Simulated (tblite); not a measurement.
# CH6GaNO (SMILES [CH3][Ga]([NH2])[OH]) at GFN2-xTB

What is the vertical singlet–triplet gap of CH6GaNO at GFN2-xTB? 

The calculation is run with tblite 0.8.0.

33 further runs of the same task are left out: 33 set aside as unsound or not needed.

### Step 1. The structure to begin with

CH6GaNO has 10 atoms, charge 0, and is taken as a singlet. SMILES: `[CH3][Ga]([NH2])[OH]`. Geometry: relaxed at PBE0-D4/def2-TZVP. This is one conformer, not always the lowest.

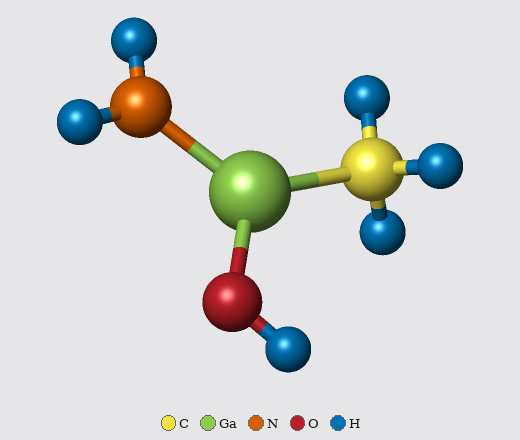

The structure, seen from a chosen angle (carbon yellow, gallium green, nitrogen orange, oxygen red, hydrogen blue).

### Step 2. Energy and forces at GFN2-xTB

The input, job.py:

```python
import json
import numpy as np
from tblite.interface import Calculator

symbols = ["C", "Ga", "N", "O", "H", "H", "H", "H", "H", "H"]
numbers = np.array([6, 31, 7, 8, 1, 1, 1, 1, 1, 1])
positions = np.array([  # bohr
    [-2.718182, 1.143851, -0.524777],
    [0.722253, -0.161383, -0.187461],
    [1.982701, -1.814326, 2.526186],
    [3.074773, 0.151556, -2.613869],
    [-3.653219, 0.295553, -2.156933],
    [-3.838412, 0.733592, 1.156134],
    [-2.687568, 3.187779, -0.806913],
    [3.772460, -2.446817, 2.602153],
    [1.006468, -2.203232, 4.106186],
    [2.495950, 1.017051, -4.095225],
])

tb = Calculator("GFN2-xTB", numbers, positions, charge=0, uhf=0)
tb.set("accuracy", 0.1)
tb.add("spin-polarization", 1.0)
wfn = tb.singlepoint()

print(f"Total energy: {wfn.get('energy') * 2625.4996:.8f} kJ/mol")
eps = np.atleast_2d(wfn.get("orbital-energies")) * 27.211386
occ = np.atleast_2d(wfn.get("orbital-occupations"))
filled = occ.sum(axis=0) if eps.shape[0] == 1 else occ[0]
homo = np.nonzero(filled > 0.5)[0].max()
print(f"HOMO {eps[0, homo]:.4f} eV")
if homo + 1 < eps.shape[1]:
    print(f"LUMO {eps[0, homo + 1]:.4f} eV, gap {eps[0, homo + 1] - eps[0, homo]:.4f} eV")
mu = wfn.get("dipole") * 2.541746
print(f"dipole: {np.linalg.norm(mu):.4f} D, components " + " ".join(f"{c:.4f}" for c in mu))
q = wfn.get("charges")
g = wfn.get("gradient")
print("atom     charge      dE/dx        dE/dy        dE/dz   (Eh/bohr)")
for i, s in enumerate(symbols):
    print(f"{s:<2}{i + 1:<3} {q[i]:9.4f} {g[i, 0]:12.7f} {g[i, 1]:12.7f} {g[i, 2]:12.7f}")
print(f"gradient norm {np.linalg.norm(g):.6f} Eh/bohr")
out = {k: np.asarray(wfn.get(k)).tolist() for k in ("energy", "gradient", "charges", "dipole", "orbital-energies", "orbital-occupations")}
out.update(symbols=symbols, positions=(positions * 0.529177210903).tolist())
json.dump(out, open("results.json", "w"))
```

Command:

```
$ python job.py
```

The log of the run:

```text
------------------------------------------------------------
  cycle        total energy    energy error   density error
------------------------------------------------------------
      1     -13.15599977965  -1.3281800E+01   2.5033778E-01
      2     -13.39549681543  -2.3949704E-01   1.8301540E-01
      3     -13.40059482591  -5.0980105E-03   1.0250893E-01
      4     -13.39809292413   2.5019018E-03   6.2966077E-02
      5     -13.40610770058  -8.0147765E-03   1.4332542E-02
      6     -13.40637004995  -2.6234937E-04   6.8022154E-03
      7     -13.40640852018  -3.8470230E-05   2.4519110E-03
      8     -13.40641195205  -3.4318670E-06   5.6244377E-04
      9     -13.40641242213  -4.7007506E-07   1.0137656E-04
     10     -13.40641239901   2.3114195E-08   5.8741065E-05
     11     -13.40641242770  -2.8687678E-08   9.7285738E-06
     12     -13.40641242779  -9.3596242E-11   3.1482528E-06
     13     -13.40641242781  -2.2140512E-11   1.2533677E-06
------------------------------------------------------------

 total:                                   0.010 sec
Total energy: -35198.53046666 kJ/mol
HOMO -10.3139 eV
LUMO -6.1923 eV, gap 4.1216 eV
dipole: 2.8032 D, components -2.6795 0.7819 0.2584
atom     charge      dE/dx        dE/dy        dE/dz   (Eh/bohr)
C 1     -0.1330    0.0157022   -0.0055851    0.0006944
Ga2      0.0614   -0.0233564    0.0057339    0.0046212
N 3     -0.3558    0.0028147   -0.0029114    0.0043771
O 4     -0.4614    0.0115690   -0.0012923   -0.0056923
H 5      0.0713    0.0007033   -0.0002999    0.0001935
H 6      0.0699   -0.0006292   -0.0003686    0.0012204
H 7      0.0712    0.0006977   -0.0003035    0.0001680
H 8      0.1918   -0.0032378    0.0019192   -0.0018616
H 9      0.1747   -0.0002048    0.0022195   -0.0047549
H 10     0.3100   -0.0040587    0.0008882    0.0010343
gradient norm 0.033886 Eh/bohr
```

Wall time 0.25 s (1 thread of Intel Xeon at 2.70GHz, shared host).

### Step 3. The triplet, same level

The input, xtb_job.py:

```python
# GFN2-xTB energy and gradient with ASE
import json
import numpy as np
from ase import Atoms
from tblite.ase import TBLite
from ase.units import kcal, mol as mol_
from ase.units import Debye

molecule = Atoms(
    symbols=["C", "Ga", "N", "O", "H", "H", "H", "H", "H", "H"],
    positions=[
        [-1.438400, 0.605300, -0.277700],
        [0.382200, -0.085400, -0.099200],
        [1.049200, -0.960100, 1.336800],
        [1.627100, 0.080200, -1.383200],
        [-1.933200, 0.156400, -1.141400],
        [-2.031200, 0.388200, 0.611800],
        [-1.422200, 1.686900, -0.427000],
        [1.996300, -1.294800, 1.377000],
        [0.532600, -1.165900, 2.172900],
        [1.320800, 0.538200, -2.167100],
    ],
)
start = molecule.get_positions()

molecule.calc = TBLite(
    method="GFN2-xTB",
    multiplicity=3,
    accuracy=0.1,
    spin_polarization=1.0,
    verbosity=0,
)
print(f"Energy: {molecule.get_potential_energy() / (kcal / mol_):.6f} kcal/mol")
print(f"Dipole: {np.linalg.norm(molecule.get_dipole_moment()) / Debye:.4f} D")
for a, q in zip(molecule, molecule.get_charges()):
    print(f"{a.symbol}{a.index + 1} {q:+.4f}")
print("Forces (eV/angstrom):")
for a, F in zip(molecule, molecule.get_forces()):
    print(f"{a.symbol:<2} {F[0]:11.6f} {F[1]:11.6f} {F[2]:11.6f}")
json.dump(dict(energy=molecule.get_potential_energy(), forces=molecule.get_forces().tolist(), dipole=molecule.get_dipole_moment().tolist(), charges=molecule.get_charges().tolist(),
               symbols=molecule.get_chemical_symbols(), start=start.tolist(), final=molecule.positions.tolist()), open("results.json", "w"))
```

Command:

```
$ python xtb_job.py
```

The log of the run:

```text
Energy: -8303.276643 kcal/mol
Dipole: 2.9206 D
C1 -0.1269
Ga2 +0.0337
N3 -0.3093
O4 -0.4632
H5 +0.0618
H6 +0.0603
H7 +0.0619
H8 +0.1973
H9 +0.1791
H10 +0.3053
Forces (eV/angstrom):
C    -4.190902    1.666533   -0.572696
Ga    1.944684   -0.182946   -1.043325
N     0.858821   -1.213779    2.038452
O     0.347912    0.350678   -1.027762
H     0.024285   -0.147998   -0.070325
H     0.196914   -0.095792    0.061450
H     0.111432    0.113664    0.049340
H     0.263026   -0.181901    0.210560
H     0.049302   -0.259460    0.537303
H     0.394527   -0.048999   -0.182998
```

Wall time 0.31 s (1 thread of Intel Xeon at 2.70GHz, shared host).

### Step 4. Summary of results

Level: GFN2-xTB.

| quantity | value |
| --- | --- |
| singlet: total energy | -13.40641 Eh |
| singlet: dipole moment | 2.80 D |
| singlet: HOMO energy | -10.31 eV |
| singlet: LUMO energy | -6.19 eV |
| singlet: HOMO–LUMO gap | 4.12 eV |
| singlet: largest force on an atom | 1.259 eV/Å |
| triplet: total energy | -13.23211 Eh |
| triplet: dipole moment | 2.92 D |
| triplet: largest force on an atom | 4.546 eV/Å |
| vertical energy of the triplet above the singlet | 4.743 eV |

What this shows: At this shape the triplet lies 4.74 eV (109 kcal/mol) above the singlet. The largest force (singlet) is 1.26 eV/Å: the shape isn't a stationary point for this species at this level. Mulliken charges (singlet) run from -0.46 on O4 to +0.31 on H10.
